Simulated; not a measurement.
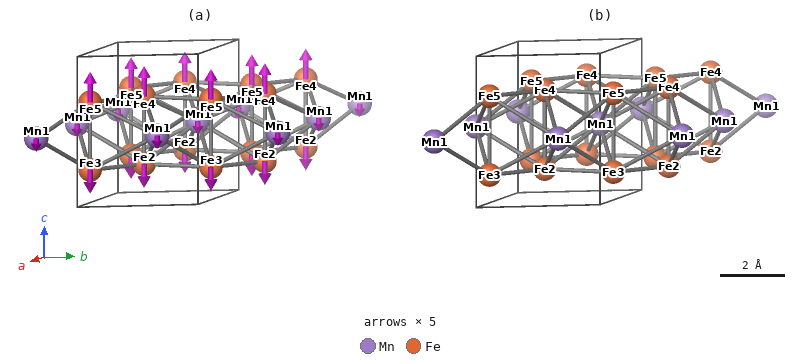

The structure of solid MnFe$_{4}$ (a generated structure, set up in P6mm) (coarse preliminary run) before (left) and after (right) a relaxation, at one scale. The purple arrows give the displacements (the part carried along by the change of the cell is left out), magnified 5 times.

The picture is a ball-and-stick view of the cell of the calculation, repeated 2 × 2 × 1 with one cell outlined, seen slightly off an axis.

Level of theory: DFT PBE, scalar-relativistic, plane waves, PAW. Set-up: plane-wave cutoff 420 eV; k-point mesh 6 × 6 × 4; occupations gaussian; smearing width 0.1 eV; collinear spin; cell and atoms relaxed; force threshold 0.04 eV/Å; at most 70 steps.

Question: Describe what moved and what it gained.

Answer: After 4 accepted moves (5 points after the start) the energy has fallen by 264 meV per atom. The largest force component goes from 3.7 to 0.016 eV/Å. Pressure: 20.50 GPa at the start and 0.08 GPa at the end. At 1 point the geometry stayed and the basis and grid were re-selected for the new cell (energy shift of 0.5 meV per atom at most each time). The largest moves relative to the cell, 0.19 Å, are those of Fe4 and Fe5. Fe5 goes along +c. By element the largest moves are Fe 0.19 Å, Mn 0.08 Å. The volume changes by +5.7 %, with a = b 3.856 → 3.954 Å (+2.5 %), c 4.757 → 4.782 Å (+0.5 %). Near-neighbour distances that change, for instance: Fe2–Fe4 2.138 → 2.492 Å, Fe2–Fe4 (another image) 2.619 → 2.290 Å, Mn1–Fe4 2.426 → 2.601 Å, Mn1–Fe2 2.516 → 2.601 Å. The space group (tolerance 0.01 Å) goes from P6mm (No. 183) to P6/mmm (No. 191).

The PBE cell relaxation behind this (5 atoms in its input) took 32 s (wall time) on 4 threads of Intel Xeon 6975P-C (Granite Rapids), with a peak memory of 0.54 GiB. The command was `dft run input.yaml --threads 4 --pin off --max-ram 8192MiB --backend cpu --events-out ev --progress --plain --runs-dir out`. The host was shared, so the time is rough. The program was a development build.
